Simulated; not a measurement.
Run report: WH3Cl4OF, geometry relaxation (part 1 of 2)

The run: geometry relaxation of WH3Cl4OF. Method and program: RHF/def2-SVP.

The run did not end well. The input holds or restrains some coordinates. It belongs to a series of runs on one base structure; here: pulled along the bonds that form and break, towards end B.

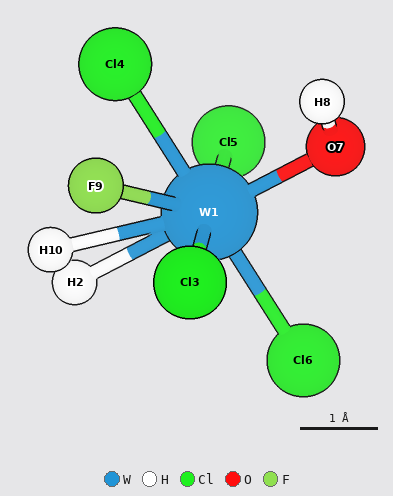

**Figure 1.** The starting structure (ball-and-stick view, seen at a tilt; atoms are numbered from 1 in the order of the input). Sticks mark near contacts. Bond lengths as drawn: Cl–W 2.39 Å, F–W 2.15 Å, H–O 1.01 Å, H–W 2.07 to 2.17 Å and O–W 1.94 Å.

Outcome:

| quantity | value |
| --- | --- |
| outcome | not converged |
| hardware | 4 threads of Arm Neoverse V2, 24 GiB of memory available, shared host |
| wall time | 81 s (CPU time 5 min) |
| peak memory | 0.55 GiB |

What went wrong:

The run did not converge: “geometry relaxation did not converge after 25 steps: max|allowed force component| = 3.67e0 eV/Å without the restraints, 1.73e-1 eV/Å with the forces of `relax.restrain` added, the figure compared with `relax.f_tol` (threshold 1.5e-1). Raise `relax.max_steps` over both its present limit and 25, loosen `relax.f_tol`, or start from a geometry closer to equilibrium …” Its last values aren't those of a finished run.

The input:
```yaml
crystal:
  periodic: [false, false, false]
  atoms:
    - { symbol: W, position_ang: [0.0, 0.0, 0.0] }
    - { symbol: H, position_ang: [0.0, 0.0, 2.07] }
    - { symbol: Cl, position_ang: [2.39, 0.0, 0.0] }
    - { symbol: Cl, position_ang: [0.0, 2.39, 0.0] }
    - { symbol: Cl, position_ang: [-2.39, 0.0, 0.0] }
    - { symbol: Cl, position_ang: [0.0, -2.39, 0.0] }
    - { symbol: O, position_ang: [0.0, 0.0, -1.94] }
    - { symbol: H, position_ang: [0.5278, 0.7924, -2.2771] }
    - { symbol: F, position_ang: [1.4129, 1.4719, 0.6779] }
    - { symbol: H, position_ang: [0.7451, 0.7762, 1.879] }
basis:
  gaussian: { orbitals: def2-SVP }
hamiltonian:
  xc: hf
relax:
  f_tol: 0.15
  max_steps: 25
  restrain:
    - { distance: [0, 8], at: 1.85, k: 30.0 }
    - { distance: [9, 1], at: 0.66, k: 30.0 }
    - { distance: [0, 1], at: 2.92, k: 30.0 }
    - { distance: [9, 8], at: 2.12, k: 30.0 }
```

Launched with:
```bash
dft run input.yaml --threads 4 --pin off --max-ram 5120MiB --backend cpu --events-out ev --progress --plain --runs-dir out
```

What the program printed:
```
The last accepted step is kept in [file] (removed where the run ends without a failure and the disk answers)
Engine: dft, aarch64-unknown-linux-gnu
Functional definition: HF
  exchange = exact_x
  correlation = 0
1483 factors; integrals over basis functions are off by at most 2.8e-4 eV
mean field evaluation 1: about -56565.3568 eV, gradient 8.1e1 eV
mean field evaluation 2: about -56565.7615 eV, gradient 8.1e1 eV
mean field evaluation 4: about -56579.8901 eV, gradient 3.1e1 eV
mean field evaluation 8: about -56582.3109 eV, gradient 1.6e0 eV
mean field evaluation 16: about -56583.3367 eV, gradient 7.5e0 eV
mean field evaluation 32: about -56556.0063 eV, gradient 6.7e1 eV
mean field evaluation 64: about -56582.9651 eV, gradient 9.1e0 eV
mean field evaluation 96: about -56583.4813 eV, gradient 9.3e-1 eV
mean field evaluation 128: about -56582.2002 eV, gradient 8.3e-1 eV
mean field evaluation 160: about -56524.8169 eV, gradient 1.7e2 eV
mean field evaluation 192: about -56555.8613 eV, gradient 1.1e2 eV
mean field evaluation 224: about -56569.2654 eV, gradient 1.2e1 eV
mean field evaluation 256: about -56571.4445 eV, gradient 8.0e0 eV
mean field evaluation 288: about -56571.5476 eV, gradient 5.3e1 eV
mean field evaluation 320: about -56565.9451 eV, gradient 5.1e1 eV
mean field evaluation 352: about -56582.2197 eV, gradient 5.8e-1 eV
mean field evaluation 384: about -56577.2788 eV, gradient 6.1e0 eV
mean field evaluation 416: about -56577.3722 eV, gradient 9.7e0 eV
mean field evaluation 448: about -56574.8129 eV, gradient 2.9e1 eV
mean field evaluation 480: about -56574.6353 eV, gradient 1.4e1 eV
mean field -56583.54103507 eV, -2079.4067793371 hartree, gradient 2.6e-5 eV, S^2 0.000000; 3 other end points of the search recorded, 0 dependent functions left out
the calculation of the forces begins
reference -56583.54103507 eV, -2079.4067793371 hartree; 51, 51 occupied and 96, 96 virtual orbitals, 1483 factors
relax step   1: F+E_penalty+E_count = -56583.54103507 eV  Δ(F+E_penalty+E_count) = +0.000e0 eV  max|allowed force component| = 4.748e0 eV/Å  E_restraint = 20.03682435 eV  max|allowed force component, restraints' pulls added| = 2.576e1 eV/Å  Δτ_max = 0.0000 Å  (636 SCF iters, accepted)
  distance W 0 - F 8 = 2.1500 Å
  distance H 9 - H 1 = 1.0928 Å
  distance W 0 - H 1 = 2.0700 Å
  distance H 9 - F 8 = 1.5403 Å
these checks for a lower state are left out or cut short: starts, cluster_reference, orbital_swaps, neighbouring_geometries, increment
1483 factors; integrals over basis functions are off by at most 2.8e-4 eV
mean field evaluation 512: about -56584.0944 eV, gradient 1.5e2 eV
mean field -56585.57435903 eV, -2079.4815026146 hartree, gradient 3.5e-5 eV, S^2 0.000000; 0 other end points of the search recorded, 0 dependent functions left out
[... from here on the field's lines of each further geometry are left out, up to the last ...]
relax step   2: F+E_penalty+E_count = -56585.57435903 eV  Δ(F+E_penalty+E_count) = -2.033e0 eV  max|allowed force component| = 5.269e0 eV/Å  E_restraint = 7.87644966 eV  max|allowed force component, restraints' pulls added| = 1.382e1 eV/Å  Δτ_max = 0.1949 Å  (87 SCF iters, accepted)
relax step   3: F+E_penalty+E_count = -56586.70111565 eV  Δ(F+E_penalty+E_count) = -1.127e0 eV  max|allowed force component| = 5.316e0 eV/Å  E_restraint = 1.93947554 eV  max|allowed force component, restraints' pulls added| = 8.265e0 eV/Å  Δτ_max = 0.1942 Å  (97 SCF iters, accepted)
relax step   4: F+E_penalty+E_count = -56588.07780806 eV  Δ(F+E_penalty+E_count) = -1.377e0 eV  max|allowed force component| = 5.291e0 eV/Å  E_restraint = 0.38070021 eV  max|allowed force component, restraints' pulls added| = 4.203e0 eV/Å  Δτ_max = 0.1988 Å  (90 SCF iters, accepted)
relax step   5: F+E_penalty+E_count = -56589.30327582 eV  Δ(F+E_penalty+E_count) = -1.225e0 eV  max|allowed force component| = 5.065e0 eV/Å  E_restraint = 0.38246615 eV  max|allowed force component, restraints' pulls added| = 3.028e0 eV/Å  Δτ_max = 0.1913 Å  (87 SCF iters, accepted)
relax step   6: F+E_penalty+E_count = -56590.04847341 eV  Δ(F+E_penalty+E_count) = -7.452e-1 eV  max|allowed force component| = 3.677e0 eV/Å  E_restraint = 0.48437891 eV  max|allowed force component, restraints' pulls added| = 2.101e0 eV/Å  Δτ_max = 0.1948 Å  (87 SCF iters, accepted)
relax step   7: F+E_penalty+E_count = -56590.31739722 eV  Δ(F+E_penalty+E_count) = -2.689e-1 eV  max|allowed force component| = 3.011e0 eV/Å  E_restraint = 0.42977594 eV  max|allowed force component, restraints' pulls added| = 1.689e0 eV/Å  Δτ_max = 0.1986 Å  (85 SCF iters, accepted)
relax step   8: F+E_penalty+E_count = -56590.37110253 eV  Δ(F+E_penalty+E_count) = -5.371e-2 eV  max|allowed force component| = 3.377e0 eV/Å  E_restraint = 0.22565992 eV  max|allowed force component, restraints' pulls added| = 7.659e-1 eV/Å  Δτ_max = 0.1983 Å  (88 SCF iters, accepted)
relax step   9: F+E_penalty+E_count = -56590.42276191 eV  Δ(F+E_penalty+E_count) = -5.166e-2 eV  max|allowed force component| = 3.243e0 eV/Å  E_restraint = 0.21759741 eV  max|allowed force component, restraints' pulls added| = 6.004e-1 eV/Å  Δτ_max = 0.2000 Å  (85 SCF iters, accepted)
relax step  10: F+E_penalty+E_count = -56590.44643745 eV  Δ(F+E_penalty+E_count) = -2.368e-2 eV  max|allowed force component| = 3.229e0 eV/Å  E_restraint = 0.20598165 eV  max|allowed force component, restraints' pulls added| = 8.730e-1 eV/Å  Δτ_max = 0.1466 Å  (83 SCF iters, accepted)
relax step  11: F+E_penalty+E_count = -56590.49984296 eV  Δ(F+E_penalty+E_count) = -5.341e-2 eV  max|allowed force component| = 3.471e0 eV/Å  E_restraint = 0.20292109 eV  max|allowed force component, restraints' pulls added| = 4.517e-1 eV/Å  Δτ_max = 0.2000 Å  (82 SCF iters, accepted)
relax step  12: F+E_penalty+E_count = -56590.56297100 eV  Δ(F+E_penalty+E_count) = -6.313e-2 eV  max|allowed force component| = 3.332e0 eV/Å  E_restraint = 0.22762411 eV  max|allowed force component, restraints' pulls added| = 5.449e-1 eV/Å  Δτ_max = 0.2000 Å  (84 SCF iters, accepted)
relax step  13: F+E_penalty+E_count = -56590.56866023 eV  Δ(F+E_penalty+E_count) = -5.689e-3 eV  max|allowed force component| = 3.235e0 eV/Å  E_restraint = 0.24805793 eV  max|allowed force component, restraints' pulls added| = 1.623e0 eV/Å  Δτ_max = 0.1950 Å  (82 SCF iters, rejected (line search))
relax step  14: F+E_penalty+E_count = -56590.59794211 eV  Δ(F+E_penalty+E_count) = -3.497e-2 eV  max|allowed force component| = 3.299e0 eV/Å  E_restraint = 0.23282184 eV  max|allowed force component, restraints' pulls added| = 2.152e-1 eV/Å  Δτ_max = 0.0975 Å  (83 SCF iters, accepted)
relax step  15: F+E_penalty+E_count = -56590.62111535 eV  Δ(F+E_penalty+E_count) = -2.317e-2 eV  max|allowed force component| = 3.416e0 eV/Å  E_restraint = 0.23875888 eV  max|allowed force component, restraints' pulls added| = 6.426e-1 eV/Å  Δτ_max = 0.0961 Å  (87 SCF iters, accepted)
relax step  16: F+E_penalty+E_count = -56590.64887120 eV  Δ(F+E_penalty+E_count) = -2.776e-2 eV  max|allowed force component| = 3.527e0 eV/Å  E_restraint = 0.24115041 eV  max|allowed force component, restraints' pulls added| = 5.275e-1 eV/Å  Δτ_max = 0.1499 Å  (85 SCF iters, accepted)
relax step  17: F+E_penalty+E_count = -56590.69464750 eV  Δ(F+E_penalty+E_count) = -4.578e-2 eV  max|allowed force component| = 3.585e0 eV/Å  E_restraint = 0.26059757 eV  max|allowed force component, restraints' pulls added| = 4.233e-1 eV/Å  Δτ_max = 0.1956 Å  (79 SCF iters, accepted)
relax step  18: F+E_penalty+E_count = -56590.73944074 eV  Δ(F+E_penalty+E_count) = -4.479e-2 eV  max|allowed force component| = 4.192e0 eV/Å  E_restraint = 0.29165346 eV  max|allowed force component, restraints' pulls added| = 7.475e-1 eV/Å  Δτ_max = 0.1971 Å  (79 SCF iters, accepted)
relax step  19: F+E_penalty+E_count = -56590.75420376 eV  Δ(F+E_penalty+E_count) = -1.476e-2 eV  max|allowed force component| = 3.735e0 eV/Å  E_restraint = 0.28545060 eV  max|allowed force component, restraints' pulls added| = 9.984e-1 eV/Å  Δτ_max = 0.1952 Å  (77 SCF iters, accepted)
relax step  20: F+E_penalty+E_count = -56590.76909224 eV  Δ(F+E_penalty+E_count) = -1.489e-2 eV  max|allowed force component| = 3.709e0 eV/Å  E_restraint = 0.26747983 eV  max|allowed force component, restraints' pulls added| = 4.767e-1 eV/Å  Δτ_max = 0.0961 Å  (79 SCF iters, accepted)
relax step  21: F+E_penalty+E_count = -56590.80586437 eV  Δ(F+E_penalty+E_count) = -3.677e-2 eV  max|allowed force component| = 3.716e0 eV/Å  E_restraint = 0.26855389 eV  max|allowed force component, restraints' pulls added| = 2.059e-1 eV/Å  Δτ_max = 0.1390 Å  (80 SCF iters, accepted)
relax step  22: F+E_penalty+E_count = -56590.87325392 eV  Δ(F+E_penalty+E_count) = -6.739e-2 eV  max|allowed force component| = 3.722e0 eV/Å  E_restraint = 0.34840729 eV  max|allowed force component, restraints' pulls added| = 1.487e0 eV/Å  Δτ_max = 0.1964 Å  (80 SCF iters, rejected (line search))
relax step  23: F+E_penalty+E_count = -56590.81978124 eV  Δ(F+E_penalty+E_count) = -1.392e-2 eV  max|allowed force component| = 3.786e0 eV/Å  E_restraint = 0.26736669 eV  max|allowed force component, restraints' pulls added| = 2.437e-1 eV/Å  Δτ_max = 0.0980 Å  (78 SCF iters, accepted)
the calculation of the forces begins
reference -56590.85137614 eV, -2079.6754294164 hartree; 51, 51 occupied and 96, 96 virtual orbitals, 1483 factors
relax step  24: F+E_penalty+E_count = -56590.85137614 eV  Δ(F+E_penalty+E_count) = -3.159e-2 eV  max|allowed force component| = 3.691e0 eV/Å  E_restraint = 0.29127424 eV  max|allowed force component, restraints' pulls added| = 5.353e-1 eV/Å  Δτ_max = 0.0978 Å  (79 SCF iters, accepted)
  distance W 0 - F 8 = 1.9742 Å
  distance H 9 - H 1 = 0.7166 Å
  distance W 0 - H 1 = 2.9392 Å
  distance H 9 - F 8 = 2.1404 Å
these checks for a lower state are left out or cut short: starts, cluster_reference, orbital_swaps, neighbouring_geometries, increment
1484 factors; integrals over basis functions are off by at most 5.2e-4 eV
mean field evaluation 736: about -56590.8552 eV, gradient 2.5e-5 eV
mean field -56590.85521746 eV, -2079.6755705823 hartree, gradient 2.6e-5 eV, S^2 0.000000; 0 other end points of the search recorded, 0 dependent functions left out
the calculation of the forces begins
reference -56590.85521746 eV, -2079.6755705823 hartree; 51, 51 occupied and 96, 96 virtual orbitals, 1484 factors
relax step  25: F+E_penalty+E_count = -56590.85521746 eV  Δ(F+E_penalty+E_count) = -3.841e-3 eV  max|allowed force component| = 3.672e0 eV/Å  E_restraint = 0.28886566 eV  max|allowed force component, restraints' pulls added| = 1.726e-1 eV/Å  Δτ_max = 0.0975 Å  (79 SCF iters, accepted)
```

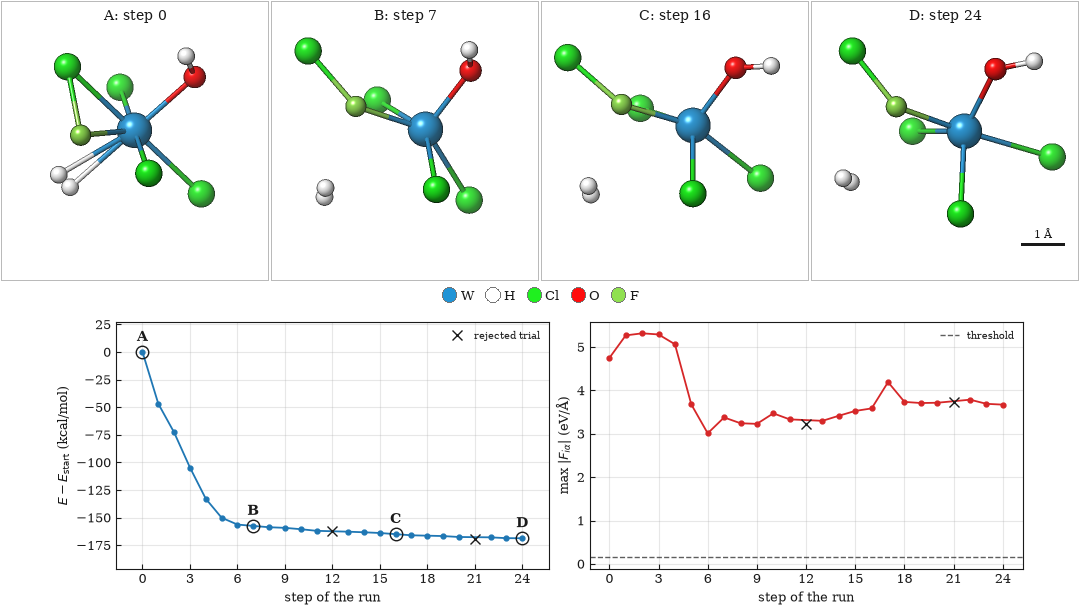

**Figure 2.** Frames of the restrained relaxation (ball-and-stick view, seen at an oblique angle) above the curves, on which the letters mark them (the first geometry is step 0 here and step 1 in the log).

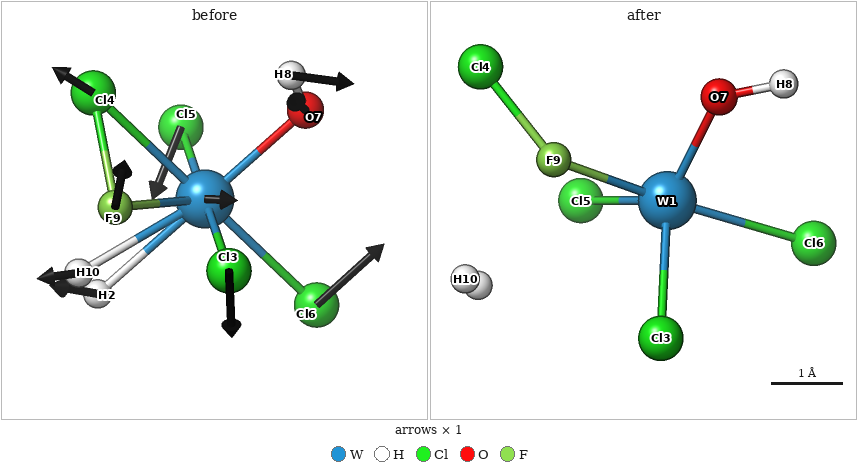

**Figure 3.** Before (left) and after (right) the restrained relaxation, at one scale (ball-and-stick view, seen at an oblique angle). The black arrows give the displacements, at true length. The relaxation stopped without meeting its thresholds, so the last structure isn't shown to be converged. The atom that moves furthest after the best rigid fit is Cl6 (1.31 Å). By element the largest moves are Cl 1.31 Å, F 0.94 Å, H 0.92 Å, O 0.64 Å, W 0.48 Å. Among the contacts that change: W1–Cl4 2.390 → 3.357 Å, W1–H10 2.165 → 3.132 Å, W1–H2 2.070 → 2.943 Å, H2–H10 1.093 → 0.708 Å. New bonds form: H2–H10 (1.09 → 0.71 Å). Bonds break: W1–Cl4 (2.39 → 3.36 Å), W1–H10 (2.17 → 3.13 Å), W1–H2 (2.07 → 2.94 Å). Among the angles that change: Cl3–W1–Cl5 180.0° → 116.4°, W1–F9–Cl4 73.6° → 132.7°, Cl5–W1–F9 131.1° → 89.7°. After 24 geometry steps the energy has fallen by 168.7 kcal/mol. Largest force component: 4.7 eV/Å at the start, 3.7 eV/Å at the end. The line search rejected the trial steps at points 12, 21 (counted from 0) and went back. (Atoms are counted from 1 in the order of the input.)

```
  distance W 0 - F 8 = 1.9760 Å
  distance H 9 - H 1 = 0.7083 Å
  distance W 0 - H 1 = 2.9432 Å
  distance H 9 - F 8 = 2.1427 Å
Unfinished report: {"positions_ang":[[0.18635852762574792,-0.2854388858150102,-0.3557290679400039],[0.24668444301108616,0.689487036946546,2.4206591349035325],[2.1913581512774685,-0.8688732329184584,0.7018057789174263],[-0.387117078586301,2.970084430950501,0.23040099677801276],[-1.7304463537944037,-0.35132463820164184,0.9537128962347857],[-0.04416965032361302,-2.434770854014411,-1.3138645025065596],[0.3608520139330163,0.5081719836115766,-2.0123229718989455],[0.5572414165798748,0.09375405868713538,-2.840472574327661],[0.5342398151648137,1.5574515123269628,0.26655029714657896],[0.7707987151123094,1.1619585884268007,2.359060012692833]],"unchecked":["starts","cluster_reference","orbital_swaps","neighbouring_geometries","increment"],"mean_field":{"relativity":"none","state":{"energy":{"ev":-56590.85521746173,"hartree":-2079.675570582347},"converged":true,"gradient_ev":0.00002627297941768695,"stability":{"kind":"minimum","curvature_ev":2.126106572218565},"curvature_floor_ev":0.00030000000000000003,"spin_squared":5.684341886080802e-14},"others":[],"fillings":{"estimated":0,"unestimated":0,"tried":0,"untried":0,"excluded_magnetic_sites":0},"n_dropped_functions":0,"n_trapped_functions":0,"passes":{"evaluations":5,"products":74},"factors":{"origin":"Cholesky decomposition","count":1484,"bound_ev":0.0005242047380737762},"gradient_stop_ev":0.00006378319716655695,"reference_kind":"stationary","symmetry":{"irreps":["A"],"axes":[[0.9992375366465616,0.03618442702358666,-0.014663989821549706],[-0.036096990302011626,0.9993291563741662,0.0061842147144193],[0.01487792484348072,-0.005650173578952483,0.9998733534257624]],"occupied":[{"A":51},{"A":51}]},"held":{"pivots":1483,"left_out":0,"joined":1},"density_repulsion":{"missed_ev":0.00003237719097853537,"excess_ev":8.574105587987553e-7,"most_excess_ev":0.00027539999999999997,"are_drawn_again":false,"n_first_factors":1484,"energy_change_ev":0.0,"n_dropped_ends":0}},"factors":{"origin":"Cholesky decomposition","count":1484,"bound_ev":0.0005242047380737762},"n_frozen":0,"n_occupied":[51,51],"n_virtual":[96,96],"reference":{"ev":-56590.85521746173,"hartree":-2079.675570582347},"total":{"ev":-56590.85521746173,"hartree":-2079.675570582347},"forces_ev_per_angstrom":[[-0.6348167966621147,-3.671978944934489,-1.7373407895414827],[-1.0136859244364174,-0.7360134667642693,0.6610612766543928],[-0.04571296415690908,0.011534165621282363,-0.021041383576420075],[0.06480592513569236,-0.06807765288039436,0.00815420151488982],[-0.003688195580998624,-0.01716849444526512,-0.036716349514558336],[0.023412385773207357,0.050301388048050504,0.019204470439517205],[-0.04163943871385234,0.0512345482387885,0.17256680657326764],[0.007036808619919333,-0.09121236346510789,-0.12905334100809382],[0.5554083782611352,3.6308783344954945,0.6822747775784255],[1.0888798217646993,0.8405024860769996,0.3808903308728521]],"charge_distribution":{"dipole_moment_e_ang":[-0.23070211528661166,1.511666420222606,-0.27402854239370794],"mulliken_charges_e":[1.4364200506378424,-0.0024179675751618834,-0.3940358683014509,0.4578141983221897,-0.3801198033657336,-0.44837887598554005,-0.5557272121134087,0.27052122317031424,-0.3924653120217112,0.008389567232678918],"lowdin_charges_e":[-1.2012222748648682,0.0276380726011749,0.17103584498747182,0.4943985774808901,0.20546996545284557,0.1429639542895771,0.0863770437880973,0.010757397128938306,0.03468360969564799,0.02789780944024467]},"n_threads":4,"memory_gib":4.261363637633622,"seconds":{"hamiltonian":2.680197932,"orbitals":0.0,"second_order":0.0,"solver_start":0.0,"cycles":0.0,"cycle":0.0,"perturbative":0.0,"full_ci_increment":0.0,"forces":0.0}}
this run last wrote the structure of step 25 to [file]
Error: geometry relaxation did not converge after 25 steps: max|allowed force component| = 3.67e0 eV/Å without the restraints, 1.73e-1 eV/Å with the forces of `relax.restrain` added, the figure compared with `relax.f_tol` (threshold 1.5e-1). Raise `relax.max_steps` over both its present limit and 25, loosen `relax.f_tol`, or start from a geometry closer to equilibrium; or lower a very stiff `relax.restrain[].k`, which can take fewer steps but ends farther from `at`. Where this run's directory can be resumed (`checkpoint.write`), a resume goes on for up to `relax.max_steps` more
```
